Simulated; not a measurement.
**Run report: TaNH2F5, geometry relaxation (part 1 of 2)**

- system: TaNH2F5, multiplicity 2
- method: UKS PBE/def2-SVP

The run did not end well. The input holds or restrains some coordinates. It belongs to a series of runs on one base structure; here: pulled along the bonds that form and break, towards end A.

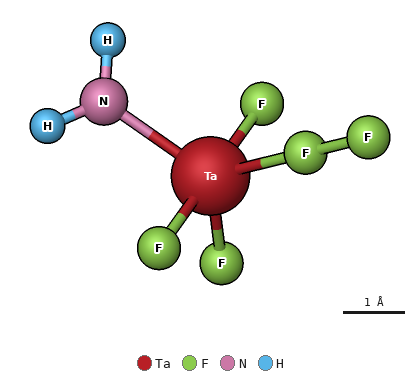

**Figure 1.** The input geometry (ball-and-stick view, seen at a tilt). Sticks mark near contacts.

## What the run reported

- outcome: not converged
- hardware: 4 threads of AMD EPYC 7571, 12 GiB of memory available, shared host
- wall time: 4.9 min (CPU time 18 min)
- peak memory: 0.35 GiB

## What went wrong

The run did not converge: “geometry relaxation did not converge after 25 steps: max|allowed force component| = 1.86e0 eV/Å without the restraints, 3.27e0 eV/Å with the forces of `relax.restrain` added, the figure compared with `relax.f_tol` (threshold 1.5e-1). Raise `relax.max_steps` over both its present limit and 25, loosen `relax.f_tol`, or start from a geometry closer to equilibrium …” Its last values are not results.

## Input file
```yaml
crystal:
  periodic: [false, false, false]
  atoms:
    - { symbol: Ta, position_ang: [0.0, 0.0, 0.0] }
    - { symbol: F, position_ang: [2.18, 0.0, 0.0] }
    - { symbol: F, position_ang: [0.0, 0.0, 1.93] }
    - { symbol: F, position_ang: [0.0, 0.0, -1.93] }
    - { symbol: "N", position_ang: [-1.08, 1.8706, 0.0] }
    - { symbol: H, position_ang: [-1.6414, 2.1584, 0.8518] }
    - { symbol: H, position_ang: [-1.0486, 2.5007, -0.8518] }
    - { symbol: F, position_ang: [-0.965, -1.6714, 0.0] }
    - { symbol: F, position_ang: [3.62, 0.0, 0.0] }
magnetization:
  spin_polarized: true
  initial_magnetization: 1
basis:
  gaussian: { orbitals: def2-SVP }
hamiltonian:
  xc: pbe
relax:
  f_tol: 0.15
  max_steps: 25
  restrain:
    - { distance: [1, 8], at: 2.34, k: 30.0 }
    - { distance: [0, 1], at: 1.93, k: 30.0 }
output:
  orbitals: {}
```

Command:
```bash
dft run input.yaml --threads 4 --pin off --max-ram 5120MiB --backend cpu --events-out ev --progress --plain --runs-dir out
```

## Output
```
The last accepted step is kept in [file] (removed where the run ends without a failure and the disk answers)
Engine: dft, x86_64-unknown-linux-gnu
Functional definition: PBE
  parameter kappa = 0.804
  parameter beta = 0.06672455060314922
  exchange = pbe_x(kappa = kappa, mu = beta*pi^2/3)
  correlation = pbe_c(beta = beta)
1332 factors; their error is unknown
mean field evaluation 1: about -16618.6450 eV, gradient 6.5e1 eV
mean field evaluation 2: about -16164.6326 eV, gradient 2.5e2 eV
mean field evaluation 4: about -16624.9460 eV, gradient 5.1e1 eV
mean field evaluation 8: about -16635.4752 eV, gradient 2.1e0 eV
mean field evaluation 16: about -16635.4070 eV, gradient 1.3e-2 eV
mean field evaluation 32: about -16635.3570 eV, gradient 2.4e0 eV
mean field -16635.40699072 eV, -611.3399310252 hartree, gradient 4.8e-5 eV, S^2 0.752229; 2 other end points of the search recorded, 0 dependent functions left out
the calculation of the forces begins
reference -16635.40705602 eV, -611.3399334247 hartree; 34, 33 occupied and 92, 93 virtual orbitals, 1332 factors
relax step   1: F+E_penalty+E_count = -16635.40699072 eV  Δ(F+E_penalty+E_count) = +0.000e0 eV  max|allowed force component| = 1.138e1 eV/Å  E_restraint = 13.08750000 eV  max|allowed force component, restraints' pulls added| = 4.588e1 eV/Å  Δτ_max = 0.0000 Å  (77 SCF iters, accepted)
  distance F 1 - F 8 = 1.4400 Å
  distance Ta 0 - F 1 = 2.1800 Å
these checks for a lower state are left out or cut short: starts, cluster_reference, orbital_swaps, neighbouring_geometries, increment
1332 factors; their error is unknown
mean field -16637.93791489 eV, -611.4329407728 hartree, gradient 2.4e-5 eV, S^2 0.751241; 0 other end points of the search recorded, 0 dependent functions left out
[... from here on the field's lines of each further geometry are left out, up to the last ...]
relax step   2: F+E_penalty+E_count = -16637.93791489 eV  Δ(F+E_penalty+E_count) = -2.531e0 eV  max|allowed force component| = 4.084e0 eV/Å  E_restraint = 4.64903123 eV  max|allowed force component, restraints' pulls added| = 2.256e1 eV/Å  Δτ_max = 0.1948 Å  (48 SCF iters, accepted)
relax step   3: F+E_penalty+E_count = -16638.56142418 eV  Δ(F+E_penalty+E_count) = -6.235e-1 eV  max|allowed force component| = 1.195e0 eV/Å  E_restraint = 0.60968477 eV  max|allowed force component, restraints' pulls added| = 5.785e0 eV/Å  Δτ_max = 0.1948 Å  (61 SCF iters, accepted)
relax step   4: F+E_penalty+E_count = -16638.67470567 eV  Δ(F+E_penalty+E_count) = -1.133e-1 eV  max|allowed force component| = 7.641e-1 eV/Å  E_restraint = 0.00729940 eV  max|allowed force component, restraints' pulls added| = 3.393e-1 eV/Å  Δτ_max = 0.1992 Å  (84 SCF iters, accepted)
relax step   5: F+E_penalty+E_count = -16638.71156976 eV  Δ(F+E_penalty+E_count) = -3.686e-2 eV  max|allowed force component| = 4.578e-1 eV/Å  E_restraint = 0.00637904 eV  max|allowed force component, restraints' pulls added| = 4.512e-1 eV/Å  Δτ_max = 0.1470 Å  (74 SCF iters, accepted)
relax step   6: F+E_penalty+E_count = -16638.72691513 eV  Δ(F+E_penalty+E_count) = -1.535e-2 eV  max|allowed force component| = 5.003e-1 eV/Å  E_restraint = 0.00638616 eV  max|allowed force component, restraints' pulls added| = 2.675e-1 eV/Å  Δτ_max = 0.0928 Å  (77 SCF iters, accepted)
relax step   7: F+E_penalty+E_count = -16638.72497850 eV  Δ(F+E_penalty+E_count) = +1.937e-3 eV  max|allowed force component| = 6.185e-1 eV/Å  E_restraint = 0.01613546 eV  max|allowed force component, restraints' pulls added| = 9.745e-1 eV/Å  Δτ_max = 0.1574 Å  (80 SCF iters, rejected (line search))
relax step   8: F+E_penalty+E_count = -16638.73193169 eV  Δ(F+E_penalty+E_count) = -5.017e-3 eV  max|allowed force component| = 5.315e-1 eV/Å  E_restraint = 0.00519142 eV  max|allowed force component, restraints' pulls added| = 7.140e-2 eV/Å  Δτ_max = 0.0786 Å  (61 SCF iters, accepted)
relax step   9: F+E_penalty+E_count = -16638.73347919 eV  Δ(F+E_penalty+E_count) = -1.547e-3 eV  max|allowed force component| = 6.078e-1 eV/Å  E_restraint = 0.00540733 eV  max|allowed force component, restraints' pulls added| = 4.361e-1 eV/Å  Δτ_max = 0.0982 Å  (62 SCF iters, accepted)
relax step  10: F+E_penalty+E_count = -16638.74340943 eV  Δ(F+E_penalty+E_count) = -9.930e-3 eV  max|allowed force component| = 5.313e-1 eV/Å  E_restraint = 0.00463742 eV  max|allowed force component, restraints' pulls added| = 1.371e-1 eV/Å  Δτ_max = 0.1500 Å  (69 SCF iters, accepted)
relax step  11: F+E_penalty+E_count = -16638.75096472 eV  Δ(F+E_penalty+E_count) = -7.555e-3 eV  max|allowed force component| = 5.866e-1 eV/Å  E_restraint = 0.01708157 eV  max|allowed force component, restraints' pulls added| = 9.656e-1 eV/Å  Δτ_max = 0.1951 Å  (74 SCF iters, rejected (line search))
relax step  12: F+E_penalty+E_count = -16638.75001912 eV  Δ(F+E_penalty+E_count) = -6.610e-3 eV  max|allowed force component| = 5.344e-1 eV/Å  E_restraint = 0.00604668 eV  max|allowed force component, restraints' pulls added| = 8.540e-2 eV/Å  Δτ_max = 0.0951 Å  (59 SCF iters, accepted)
relax step  13: F+E_penalty+E_count = -16638.75534382 eV  Δ(F+E_penalty+E_count) = -5.325e-3 eV  max|allowed force component| = 5.037e-1 eV/Å  E_restraint = 0.00474314 eV  max|allowed force component, restraints' pulls added| = 1.838e-1 eV/Å  Δτ_max = 0.0987 Å  (64 SCF iters, accepted)
relax step  14: F+E_penalty+E_count = -16638.76349346 eV  Δ(F+E_penalty+E_count) = -8.150e-3 eV  max|allowed force component| = 5.209e-1 eV/Å  E_restraint = 0.00836878 eV  max|allowed force component, restraints' pulls added| = 6.053e-1 eV/Å  Δτ_max = 0.1460 Å  (68 SCF iters, accepted)
relax step  15: F+E_penalty+E_count = -16638.78277095 eV  Δ(F+E_penalty+E_count) = -1.928e-2 eV  max|allowed force component| = 5.286e-1 eV/Å  E_restraint = 0.00422335 eV  max|allowed force component, restraints' pulls added| = 2.403e-1 eV/Å  Δτ_max = 0.2000 Å  (68 SCF iters, accepted)
relax step  16: F+E_penalty+E_count = -16638.79951173 eV  Δ(F+E_penalty+E_count) = -1.674e-2 eV  max|allowed force component| = 5.300e-1 eV/Å  E_restraint = 0.01021858 eV  max|allowed force component, restraints' pulls added| = 6.695e-1 eV/Å  Δτ_max = 0.1920 Å  (63 SCF iters, accepted)
relax step  17: F+E_penalty+E_count = -16638.82512676 eV  Δ(F+E_penalty+E_count) = -2.562e-2 eV  max|allowed force component| = 4.868e-1 eV/Å  E_restraint = 0.00448529 eV  max|allowed force component, restraints' pulls added| = 3.433e-1 eV/Å  Δτ_max = 0.2000 Å  (69 SCF iters, accepted)
relax step  18: F+E_penalty+E_count = -16638.85200024 eV  Δ(F+E_penalty+E_count) = -2.687e-2 eV  max|allowed force component| = 5.111e-1 eV/Å  E_restraint = 0.00406235 eV  max|allowed force component, restraints' pulls added| = 3.021e-1 eV/Å  Δτ_max = 0.2000 Å  (65 SCF iters, accepted)
relax step  19: F+E_penalty+E_count = -16638.88975629 eV  Δ(F+E_penalty+E_count) = -3.776e-2 eV  max|allowed force component| = 5.244e-1 eV/Å  E_restraint = 0.00346664 eV  max|allowed force component, restraints' pulls added| = 3.425e-1 eV/Å  Δτ_max = 0.2000 Å  (65 SCF iters, accepted)
relax step  20: F+E_penalty+E_count = -16638.95150615 eV  Δ(F+E_penalty+E_count) = -6.175e-2 eV  max|allowed force component| = 8.206e-1 eV/Å  E_restraint = 0.00431767 eV  max|allowed force component, restraints' pulls added| = 5.089e-1 eV/Å  Δτ_max = 0.1948 Å  (58 SCF iters, accepted)
relax step  21: F+E_penalty+E_count = -16639.09883192 eV  Δ(F+E_penalty+E_count) = -1.473e-1 eV  max|allowed force component| = 1.395e0 eV/Å  E_restraint = 0.00445666 eV  max|allowed force component, restraints' pulls added| = 1.028e0 eV/Å  Δτ_max = 0.1949 Å  (64 SCF iters, accepted)
relax step  22: F+E_penalty+E_count = -16639.42945037 eV  Δ(F+E_penalty+E_count) = -3.306e-1 eV  max|allowed force component| = 2.196e0 eV/Å  E_restraint = 0.01955235 eV  max|allowed force component, restraints' pulls added| = 1.756e0 eV/Å  Δτ_max = 0.1949 Å  (61 SCF iters, accepted)
relax step  23: F+E_penalty+E_count = -16639.97128888 eV  Δ(F+E_penalty+E_count) = -5.418e-1 eV  max|allowed force component| = 2.804e0 eV/Å  E_restraint = 0.01240282 eV  max|allowed force component, restraints' pulls added| = 2.146e0 eV/Å  Δτ_max = 0.1949 Å  (48 SCF iters, accepted)
the calculation of the forces begins
reference -16640.71319903 eV, -611.5349305838 hartree; 34, 33 occupied and 92, 93 virtual orbitals, 1332 factors
relax step  24: F+E_penalty+E_count = -16640.71312992 eV  Δ(F+E_penalty+E_count) = -7.418e-1 eV  max|allowed force component| = 3.211e0 eV/Å  E_restraint = 0.08486028 eV  max|allowed force component, restraints' pulls added| = 2.626e0 eV/Å  Δτ_max = 0.1950 Å  (42 SCF iters, accepted)
  distance F 1 - F 8 = 2.4114 Å
  distance Ta 0 - F 1 = 1.9065 Å
these checks for a lower state are left out or cut short: starts, cluster_reference, orbital_swaps, neighbouring_geometries, increment
1332 factors; their error is unknown
mean field -16641.21226191 eV, -611.5532708065 hartree, gradient 2.0e-5 eV, S^2 0.753913; 0 other end points of the search recorded, 0 dependent functions left out
the calculation of the forces begins
reference -16641.21233048 eV, -611.5532733264 hartree; 34, 33 occupied and 92, 93 virtual orbitals, 1332 factors
relax step  25: F+E_penalty+E_count = -16641.21226191 eV  Δ(F+E_penalty+E_count) = -4.991e-1 eV  max|allowed force component| = 1.860e0 eV/Å  E_restraint = 0.06860355 eV  max|allowed force component, restraints' pulls added| = 3.274e0 eV/Å  Δτ_max = 0.1936 Å  (48 SCF iters, accepted)
  distance F 1 - F 8 = 2.3104 Å
  distance Ta 0 - F 1 = 1.8692 Å
```

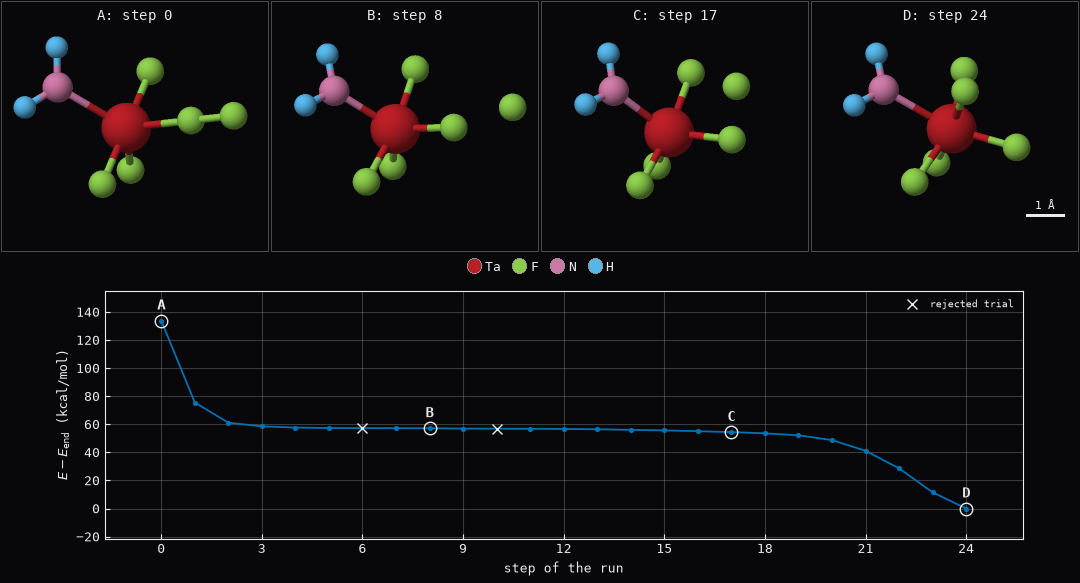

**Figure 2.** Frames of the restrained relaxation (ball-and-stick view, seen at a tilt) above the curves, on which the letters mark them (the first geometry is step 0 here and step 1 in the log).

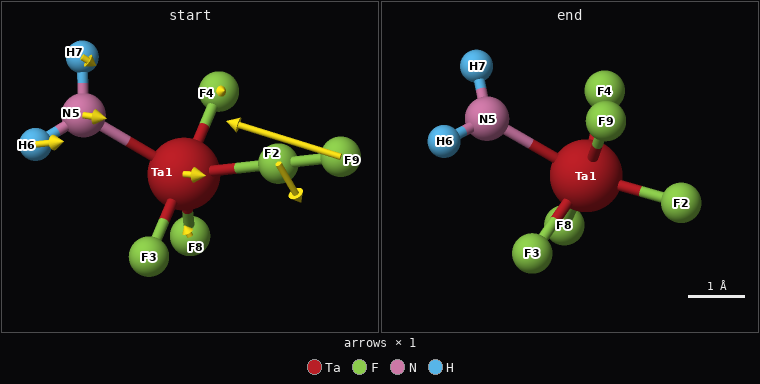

**Figure 3.** Before (left) and after (right) the restrained relaxation, at one scale (ball-and-stick view, seen at a tilt). The yellow arrows give the displacements, at true length. The relaxation stopped without meeting its thresholds, so the last structure isn't shown to be converged. F9 moves most after the best rigid fit: 2.22 Å. By element the largest moves are F 2.22 Å, H 0.67 Å, N 0.47 Å, Ta 0.45 Å. Among the contacts that change: Ta1–F9 3.620 → 1.952 Å, F2–F9 1.440 → 2.310 Å, Ta1–F2 2.180 → 1.869 Å, Ta1–N5 2.160 → 2.121 Å. New bonds form: Ta1–F9 (3.62 → 1.95 Å). Among the angles that change: F2–Ta1–N5 120.0° → 149.4°, F3–Ta1–F4 180.0° → 159.0°, N5–Ta1–F8 120.0° → 102.6°. Over 24 geometry steps the energy falls by 133.9 kcal/mol. The largest force component goes from 11 to 1.9 eV/Å. The line search rejected the trial steps at points 6, 10 (counted from 0) and went back. (Atoms are counted from 1 in the order of the input.)
